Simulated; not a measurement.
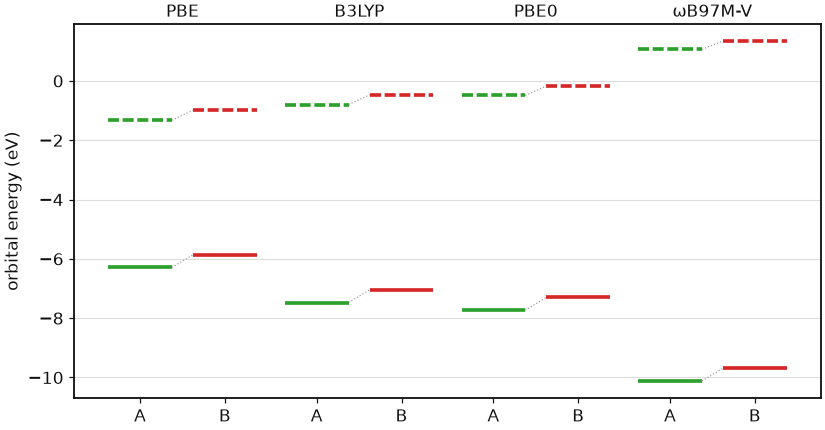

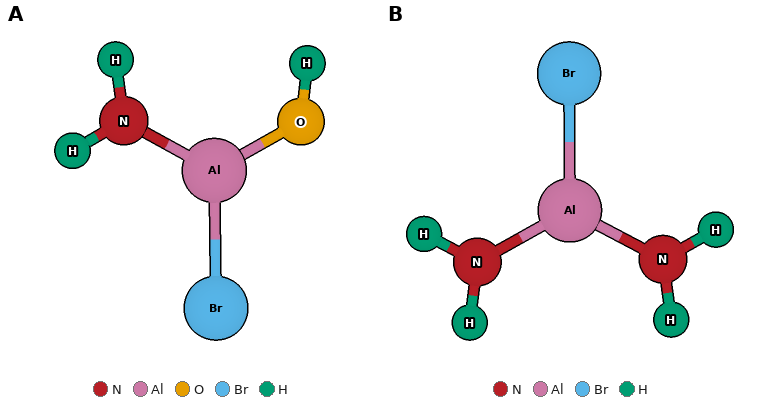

One change: A, AlNH₃OBr (SMILES [NH2][Al]([OH])[Br]), becomes B, AlN₂H₄Br (SMILES [NH2][Al]([NH2])[Br]). OH on Al is replaced by NH₂. HOMO (solid) and LUMO (dashed) computed in def2-TZVPP at PBE0-D4/def2-TZVP geometries, both minima by their frequencies, gas phase. Empty levels above zero depend strongly on the basis.

### What does the change do to HOMO and LUMO?

PBE: the HOMO rises by 0.43 eV, the LUMO rises by 0.34 eV, and the separation goes from 4.96 to 4.87 eV. B3LYP: the HOMO rises by 0.43 eV, the LUMO rises by 0.33 eV, and the separation goes from 6.67 to 6.57 eV. PBE0: the HOMO rises by 0.44 eV, the LUMO rises by 0.32 eV, and the separation goes from 7.24 to 7.12 eV. ωB97M-V: the HOMO rises by 0.43 eV, the LUMO rises by 0.28 eV, and the separation goes from 11.18 to 11.03 eV.

### Do the functionals agree on the effect?

They agree on the direction for both levels; the HOMO shift lies between 0.43 and 0.44 eV and the LUMO shift between 0.28 and 0.34 eV, while the separations themselves differ by up to 6.2 eV between functionals.
